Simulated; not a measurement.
# Into the barrier: Cu/HfO₂/Cu

The density of states of Cu/HfO₂/Cu, layer by layer along the current (PBE). Dotted lines bound the barrier, the dashed one is the Fermi level; the scale's end colour stands for higher values too. The parts are Cu fcc (001) sqrt2 x sqrt2, HfO2 fluorite (001) and Cu fcc (001) sqrt2 x sqrt2. To fit on one net, parts of the stack are strained in the plane by up to 1.1 %. Spin–orbit coupling is left out. The stack stands between vacuum, so its outermost layers are free surfaces.

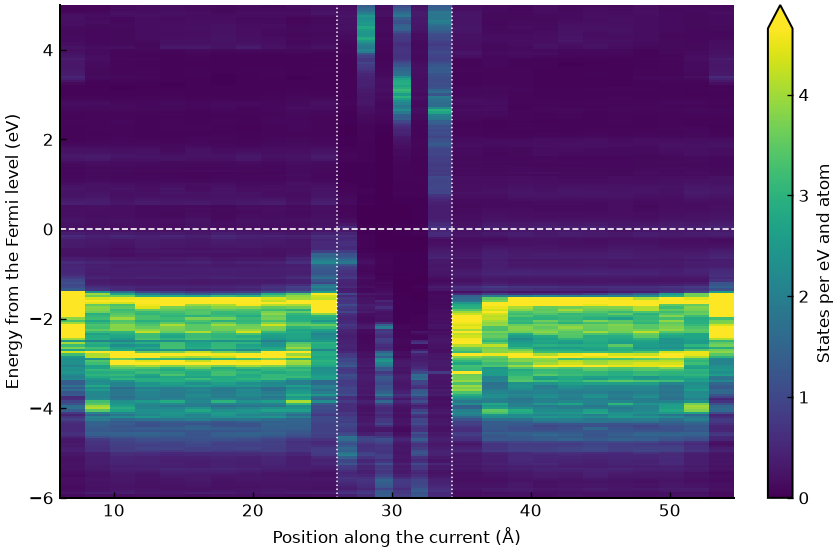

Within 0.15 eV of the Fermi level the layers inside the left electrode have about 0.22 states per eV and atom and those inside the right one about 0.31; the barrier's first layer has 0.36 (O), its last one 0.55 (Hf), and those between them about 0.021 (Hf) and 0.0059 to 0.034 (O). States of a metal reach a little way into an insulator beside it; here few of them are left in the middle.

Unless a measurement is named, the values are calculated.

The run (SCF, transmission and DOS, PBE, Hf3Cu44O6, 53 atoms, k-mesh 8×8×1, cutoff 420 eV) took 11 min on 8 threads of Arm Neoverse V2, shared host.
